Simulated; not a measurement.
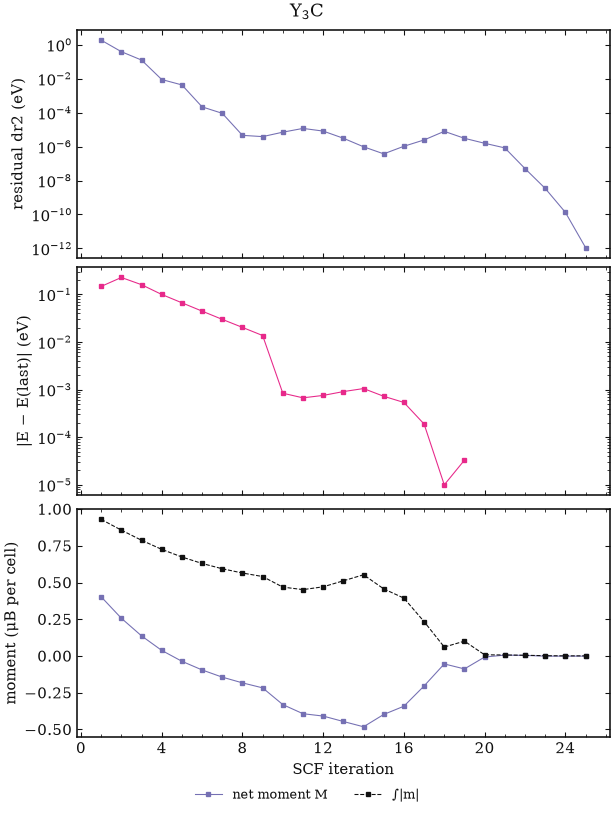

The plot shows the SCF iterations of a calculation: density residual dr2, distance of the Harris–Foulkes energy from its last value, magnetic moments. Energy differences below 3 × 10⁻⁶ eV aren't drawn. dr2 is the charge part; the magnetisation has a residual of its own.

Program: an electronic-structure code.

```
crystal:
  lattice:
    - [5.1193780881, 0.0, 0.0]
    - [-2.5596890441, 4.4335114759, 0.0]
    - [0.0, 0.0, 8.9436799283]
  atoms:
    - { symbol: "Y", position: [0.0, 0.0, 0.25] }
    - { symbol: "Y", position: [0.0, 0.0, 0.75] }
    - { symbol: "Y", position: [0.3333333333, 0.6666666667, 0.5833] }
    - { symbol: "Y", position: [0.6666666667, 0.3333333333, 0.0833] }
    - { symbol: "Y", position: [0.3333333333, 0.6666666667, 0.9167] }
    - { symbol: "Y", position: [0.6666666667, 0.3333333333, 0.4167] }
    - { symbol: C, position: [0.3333333333, 0.6666666667, 0.25], spin: 1.0 }
    - { symbol: C, position: [0.6666666667, 0.3333333333, 0.75], spin: 1.0 }
basis:
  ecutwfc: 420
kpoints:
  mp_grid: { grid: [6, 6, 2] }
hamiltonian:
  xc: pbe
scf:
  occupations: { method: gaussian, width: 0.1 }
  lower_state_search: "off"
output:
  forces: true
  stress: true
  eigenvalues: true
  populations: true
magnetization:
  spin_polarized: true
```

Launched with:
```bash
dft run input.yaml --threads 1 --pin off --max-ram 2560MiB --backend cpu --events-out ev --progress --plain --runs-dir out
```

> Was self-consistency reached?

It converged, after 25 iterations. The residual falls unevenly and jumps up by a factor of two or more 3 times on the way down. The program keeps the magnetisation out of the quasi-Newton mixer until iteration 8 and then restarts the mixer with it. The state reached needn't be the lowest one. The program put off closing at iteration 22, as the moment had not settled.

> What is the residual at the start and at the end?

It starts near 2 and ends near 10⁻¹² eV.

> How do the moments develop?

The net moment goes from 0.40 to 0.00 μB per cell, with excursions between −0.48 and 0.40 on the way. ∫|m| ends at 0.0 μB, so the magnetism dies out.

Timing: the PBE single point behind this (8 atoms in its input) needed 56 s (wall time) on one thread of Arm Neoverse V1, with a peak memory of 0.55 GiB. The host was shared, and the program was a development build.
